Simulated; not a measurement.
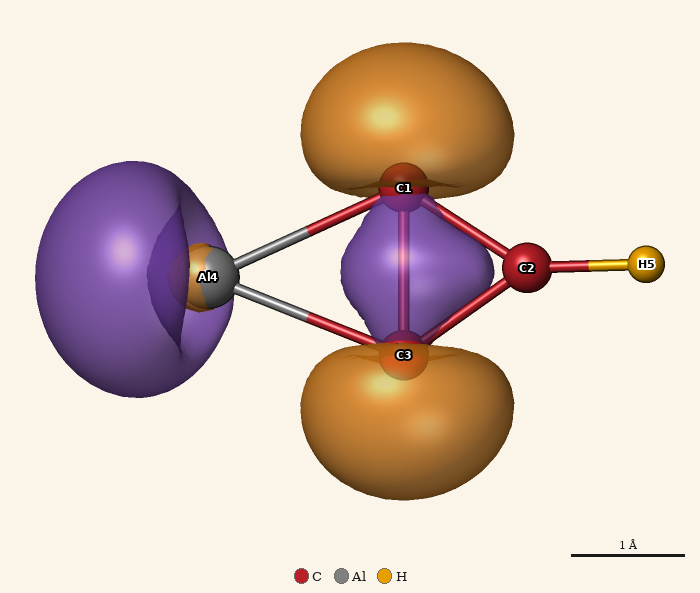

Figure. C3HAl (SMILES [CH]1[c]2[Al+][c]21) (charge +1, doublet). The HOMO (α) at ±0.15 Å⁻³ᐟ² (orange and purple are the two phases), seen at a tilt.

Geometry: B3LYP-D3(BJ)/def2-SVP.

Level of theory: isolated molecule in a Gaussian basis; Kohn-Sham density functional theory, functional PBE0.

```xyz
5

C     0.1317   -0.6529    0.1532
C     0.1190    0.6700    0.4804
C    -0.5618    0.3990   -0.6686
Al   -0.7445   -1.3896   -1.4272
H     0.4406    1.4370    1.1908
```

> Describe this orbital and give its energy.

Its weight (Hirshfeld) is mainly on Al4 (about 35 %), C1 (about 30 %) and C3 (about 30 %); it is symmetric in the molecular plane (an in-plane orbital: σ, lone-pair or in-plane π type). Its energy is −13.35 eV.

The run behind this (5 atoms in its input) needed 25 s of wall time on one thread of AMD EPYC (Zen 3). The host was shared, so the time is rough. The program was a development build.
